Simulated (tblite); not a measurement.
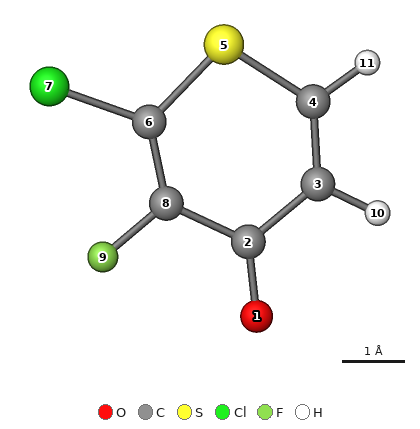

Figure 1. The input geometry (ball-and-stick view, seen on its broad side; atoms are numbered from 1 in the order of the input). Bond lengths as drawn: C–C 1.34 to 1.47 Å, C–Cl 1.72 Å, C–F 1.34 Å, C–H 1.08 Å, C–O 1.22 Å and C–S 1.73 to 1.74 Å.

C5H2ClFOS: molecular dynamics

System: C5H2ClFOS.
Method: GFN2-xTB Langevin dynamics, gas phase (tblite 0.8.0).

**Input file**
```
{"job": {"kind": "md", "xc": "GFN2-xTB", "basis": "xTB", "temperature": 300, "steps": 2000, "every": 50}, "charge": 0, "multiplicity": 1}
O     -0.387863     2.422718     0.025870
C     -0.243708     1.215966     0.011964
C     -1.366254     0.283690    -0.008572
C     -1.279604    -1.050973    -0.025979
S      0.177873    -1.974929    -0.027656
C      1.382153    -0.723495    -0.001431
Cl     3.007620    -1.297926     0.002182
C      1.093068     0.595164     0.014501
F      2.118227     1.461136     0.034175
H     -2.340540     0.752608    -0.009526
H     -2.155548    -1.681286    -0.041493
```

The first line tells a small driver script what to run in tblite; the rest is the geometry in Å.

Hardware: 1 CPU thread, shared host.

Run as:
```bash
OMP_NUM_THREADS=1 python <driver script> task.json out
```

**Log**
```
t/fs     T/K      E/eV
    0.0   263.2   -769.16022
   25.0   155.8   -768.89888
   50.0   231.0   -768.86113
   75.0   160.6   -768.82106
  100.0   195.5   -768.89598
  125.0   210.9   -768.86123
  150.0   427.6   -768.96533
  175.0   301.2   -768.80720
  200.0   332.2   -768.91778
  225.0   271.6   -768.89875
  250.0   243.4   -768.97394
  275.0   139.4   -768.86127
  300.0   263.1   -768.93359
  325.0   283.4   -768.83571
  350.0   308.0   -768.89811
  375.0   291.8   -768.87444
  400.0   281.6   -768.89109
  425.0   263.2   -768.89714
  450.0   299.0   -768.90235
  475.0   233.4   -768.81319
  500.0   270.3   -768.80179
  525.0   296.9   -768.89296
  550.0   227.6   -768.77554
  575.0   375.1   -768.86251
  600.0   286.8   -768.81419
  625.0   222.8   -768.71578
  650.0   230.8   -768.80346
  675.0   264.5   -768.66497
  700.0   309.3   -768.86532
  725.0   307.7   -768.79611
  750.0   237.9   -768.76202
  775.0   302.5   -768.89592
  800.0   304.3   -768.85380
  825.0   318.1   -768.91181
  850.0   316.8   -768.85500
  875.0   400.7   -768.95140
  900.0   225.2   -768.79188
  925.0   286.0   -768.88973
  950.0   291.8   -768.90101
  975.0   292.0   -768.88599
 1000.0   235.8   -768.84721
```

**Trajectory as extended XYZ (Å, eV, eV/Å), 9 of the 41 frames kept, from step=0 to step=40**
```
11
Properties=species:S:1:pos:R:3:forces:R:3 step=0 time_fs=0.0 energy=-769.16022 temperature=263.2
O    -0.3879    2.4227    0.0259    0.0023  -0.0002   0.0007
C    -0.2437    1.2160    0.0120   -0.0002  -0.0028   0.0006
C    -1.3663    0.2837   -0.0086   -0.0013   0.0000  -0.0002
C    -1.2796   -1.0510   -0.0260   -0.0008  -0.0016  -0.0009
S     0.1779   -1.9749   -0.0277   -0.0002   0.0014  -0.0001
C     1.3822   -0.7235   -0.0014   -0.0059   0.0012  -0.0009
Cl    3.0076   -1.2979    0.0022    0.0044  -0.0018   0.0010
C     1.0931    0.5952    0.0145   -0.0002   0.0024  -0.0008
F     2.1182    1.4611    0.0342   -0.0009   0.0007  -0.0002
H    -2.3405    0.7526   -0.0095    0.0010   0.0026  -0.0004
H    -2.1555   -1.6813   -0.0415    0.0017  -0.0019   0.0011
11
Properties=species:S:1:pos:R:3:forces:R:3 step=5 time_fs=125.0 energy=-768.86123 temperature=210.9
O    -0.4877    2.3234    0.3155   -0.1335  -1.7703   0.0022
C    -0.3856    1.0976    0.1946    0.1473   1.1409  -0.5288
C    -1.5147    0.1442    0.0300    0.7743   1.6133   0.8295
C    -1.3456   -1.1609   -0.0676   -2.0163  -1.4360  -0.8608
S     0.0512   -2.1105   -0.0809   -0.0920  -0.8389   0.0012
C     1.1938   -0.8631   -0.0118    0.5824  -0.0651   0.1718
Cl    2.8039   -1.3957    0.0121    0.9159  -0.4089  -0.1180
C     0.9492    0.4504    0.0395   -0.6011   0.8935  -0.0211
F     2.0457    1.2288   -0.0737   -0.4476   0.3170   0.2624
H    -2.5239    0.5270    0.1196    0.2119   0.2163  -0.2615
H    -2.2413   -1.7766   -0.3177    0.6588   0.3381   0.5232
11
Properties=species:S:1:pos:R:3:forces:R:3 step=10 time_fs=250.0 energy=-768.97394 temperature=243.4
O    -0.4661    2.0890   -0.1544   -0.4342   0.6270   0.0591
C    -0.3627    0.8949   -0.0689    1.0549  -1.0882  -0.2530
C    -1.4039   -0.0865   -0.3666    0.0041   0.7664  -0.0980
C    -1.3141   -1.4080   -0.2426   -0.3767   0.1351   0.1605
S     0.0409   -2.3119    0.1936    1.1032   0.0325   0.1871
C     1.2591   -1.0391    0.2727   -0.1324  -0.0976  -0.1396
Cl    2.8476   -1.6622    0.3256    0.3950  -0.0315   0.2196
C     0.9806    0.2769    0.2233   -0.0859   0.8923   0.4294
F     1.9686    1.2147    0.4510   -0.7782  -1.1175  -0.4097
H    -2.3202    0.3236   -0.7548   -0.2179   0.1788   0.1428
H    -2.1642   -2.0363   -0.3617   -0.5320  -0.2972  -0.2982
11
Properties=species:S:1:pos:R:3:forces:R:3 step=15 time_fs=375.0 energy=-768.87444 temperature=291.8
O    -0.4785    1.8622   -0.3418    0.6168  -0.3992   0.0934
C    -0.2343    0.6882   -0.1404   -0.4649  -0.7142   0.5496
C    -1.3196   -0.3261   -0.2591    0.7695  -0.6490  -0.0697
C    -1.2394   -1.6689   -0.2163   -0.8922  -0.5473  -0.3123
S     0.1761   -2.5339    0.2804   -0.0748  -0.1622  -0.2122
C     1.2964   -1.2461    0.5281    0.2447   1.4410  -0.1468
Cl    2.8857   -1.6925    1.0484   -0.2066  -0.2095   0.0090
C     1.0582    0.0930    0.3137   -0.0040  -0.0749  -0.0064
F     2.0986    0.9497    0.5736   -0.8935  -0.5742  -0.2903
H    -2.2863    0.0528   -0.4573   -0.6586   0.6491  -0.3643
H    -2.1229   -2.3604   -0.5108    1.5637   1.2405   0.7500
11
Properties=species:S:1:pos:R:3:forces:R:3 step=20 time_fs=500.0 energy=-768.80179 temperature=270.3
O    -0.2234    1.5505   -0.4357   -0.0897   0.8757  -0.1541
C     0.0031    0.3856   -0.2654   -1.2093  -1.8809  -0.5836
C    -1.0915   -0.6687   -0.4497    2.1295  -0.3639   1.1030
C    -0.9859   -1.9648   -0.0793    0.7404   1.3490  -0.2910
S     0.4419   -2.6916    0.5709    0.1709   0.5154   0.2500
C     1.5434   -1.3002    0.7234   -1.6906  -1.3904  -0.6776
Cl    2.8880   -1.6488    1.5754    1.9426  -0.4119   0.9750
C     1.3095   -0.1365    0.1207   -0.1205   1.0389   0.0045
F     2.3069    0.7716    0.1679   -0.0416   0.1821   0.0201
H    -1.9841   -0.2709   -0.8190   -1.1045   0.3718  -0.4203
H    -1.7413   -2.7007   -0.1570   -0.7272  -0.2858  -0.2261
11
Properties=species:S:1:pos:R:3:forces:R:3 step=25 time_fs=625.0 energy=-768.71578 temperature=222.8
O    -0.0562    1.5041   -0.8501    0.5751  -1.4695   0.0952
C     0.2075    0.3470   -0.5454   -2.0121  -0.8104   0.1113
C    -0.7057   -0.8405   -0.8605   -0.2294   0.7072  -0.0496
C    -0.7302   -2.0254   -0.2167   -0.5307  -0.1248  -0.7854
S     0.3896   -2.5188    0.9535    0.5515  -1.1218   0.7744
C     1.5482   -1.2803    0.8550    0.7068  -0.7679   1.2220
Cl    3.0182   -1.4673    1.7717   -0.1898  -0.2400  -0.0715
C     1.2880   -0.1014    0.3237    0.5054   2.3167  -1.1617
F     2.2512    0.8327    0.4716    0.1698   0.2459   0.0309
H    -1.4872   -0.6162   -1.5931    0.3350  -0.1223   0.2191
H    -1.3837   -2.9252   -0.3467    0.1184   1.3869  -0.3848
11
Properties=species:S:1:pos:R:3:forces:R:3 step=30 time_fs=750.0 energy=-768.76202 temperature=237.9
O    -0.0797    1.5595   -0.9429   -0.1416   0.4086  -0.4883
C     0.1030    0.3983   -0.6474    0.2726   0.3902   0.2737
C    -0.9061   -0.6251   -0.8745    0.1880   1.5772  -0.5048
C    -1.0458   -1.7553   -0.2455    2.0467  -1.4766   1.3708
S     0.2465   -2.5139    0.6987    0.5100   1.7088  -0.3153
C     1.5085   -1.1620    0.7095   -1.1969  -1.4345   0.4626
Cl    2.8045   -1.6101    1.7828   -0.3009   0.4060  -0.5803
C     1.3020    0.0398    0.1196    0.1994  -1.6082   0.5368
F     2.2465    0.9523    0.3098    0.1223   0.5736  -0.1662
H    -1.7178   -0.3113   -1.4851   -0.5226   0.4515  -0.4089
H    -1.8932   -2.3508   -0.3004   -1.1770  -0.9966  -0.1800
11
Properties=species:S:1:pos:R:3:forces:R:3 step=35 time_fs=875.0 energy=-768.95140 temperature=400.7
O    -0.3599    1.5518   -1.3921    0.0031  -0.6642   0.3316
C    -0.1728    0.4535   -0.8850   -0.1420   0.3871  -0.3259
C    -1.1787   -0.6331   -0.9435   -1.1419   1.4133  -0.6451
C    -1.0406   -1.8784   -0.5315    0.6886  -0.7577   1.0046
S     0.3831   -2.4278    0.3992   -1.1235  -0.4888  -0.7107
C     1.3727   -1.0342    0.4341    0.4407   0.5724  -0.3034
Cl    2.8838   -1.2853    1.2445   -0.1095   0.0510   0.0532
C     1.0975    0.1414   -0.1865   -0.6491  -0.2295   0.3960
F     1.9343    1.1739    0.0062   -0.0289  -0.1436  -0.2564
H    -2.2054   -0.3550   -1.3525    1.5681  -0.1304   0.2511
H    -1.8499   -2.5966   -0.6419    0.4945  -0.0097   0.2051
11
Properties=species:S:1:pos:R:3:forces:R:3 step=40 time_fs=1000.0 energy=-768.84721 temperature=235.8
O    -0.7373    1.4841   -1.1868   -0.6790   0.9692  -0.3934
C    -0.4539    0.4173   -0.7197    1.8145  -0.5750  -0.1212
C    -1.3806   -0.6652   -0.4682   -0.0926   0.4790   0.0242
C    -1.0495   -1.8846   -0.0587   -0.0711  -0.7090   1.1308
S     0.5858   -2.4653    0.2480   -0.6647   0.3814   0.1528
C     1.4462   -0.9524    0.3092   -0.0315   0.8126  -0.6086
Cl    2.9733   -1.0216    1.1331   -0.2171   0.0140  -0.3277
C     0.9793    0.1749   -0.3152   -0.0134  -0.5548   0.8360
F     1.7542    1.2877   -0.3146   -0.3626  -0.5474   0.0362
H    -2.4002   -0.3252   -0.5948   -0.1277  -0.3619   0.1015
H    -1.7997   -2.5578    0.3864    0.4452   0.0918  -0.8306
```

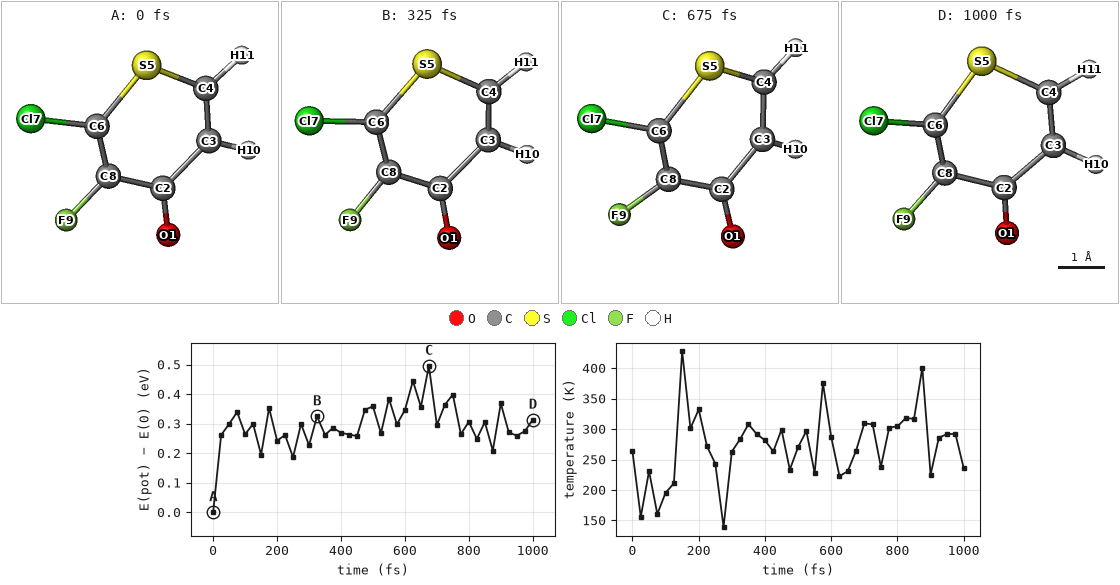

Figure 2. Frames of the molecular dynamics (ball-and-stick, seen at a tilt) above the curves, on which the letters mark them. The trajectory kept here has 41 frames over 1000 fs. The temperature starts at 263 K, ranges from 139 to 428 K and averages 286 K over the second half. The potential energy ends 0.313 eV above its first value. After an unweighted best fit of the last frame on the first, the root-mean-square displacement is 0.20 Å, and S5 has moved furthest (0.41 Å).

**Summary**

| quantity | value |
| --- | --- |
| outcome | finished |
| mean temperature over the second half | 286 K |
| trajectory | 41 frames kept, 1000 fs |
| wall time | 54 s |
| peak memory | 0.18 GiB |

Hardware: one thread of Intel Xeon at 2.5 GHz. The machine was shared with other jobs.
